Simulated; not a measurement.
# Bridging oxygens in 55SiO₂–18B₂O₃–14Na₂O–14CaO (mol %) glass

A 55SiO₂–18B₂O₃–14Na₂O–14CaO (mol %) glass at 2.60 g/cm³. 71 atoms were melted at 3000 K with Guillot and Sator's pair potential (2007) with the boron terms of Wang and co-workers (2018) and cooled to 300 K at 10 K/ps; the structure is a snapshot at 300 K.

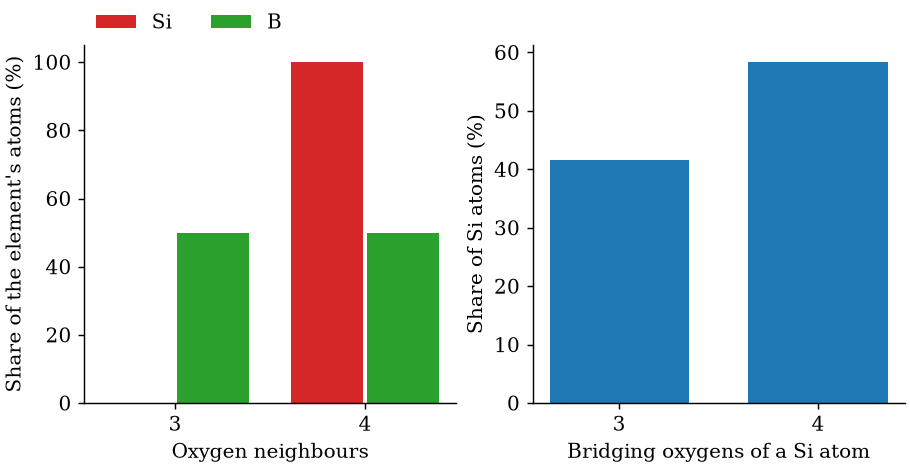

All 12 Si atoms have four oxygen neighbours. Of the 8 B atoms 4 have four oxygen neighbours and 4 have three. Bonds to Na and Ca aren't counted here. An oxygen bridges where it is bound to two or more Si or B atoms: 34 of the 42 oxygens do, 8 hang on one such atom. On average a Si atom has 3.58 bridging oxygens. Neighbouring units (each a Si or B atom with its oxygens) share one corner each, never an edge.

Values given without a source come from calculations.

The run (SCF, r2SCAN, Na6Ca3Si12B8O42, 71 atoms, k-mesh 1×1×1, cutoff 500 eV) took 24 s on 4 threads of Arm Neoverse V1, shared host.
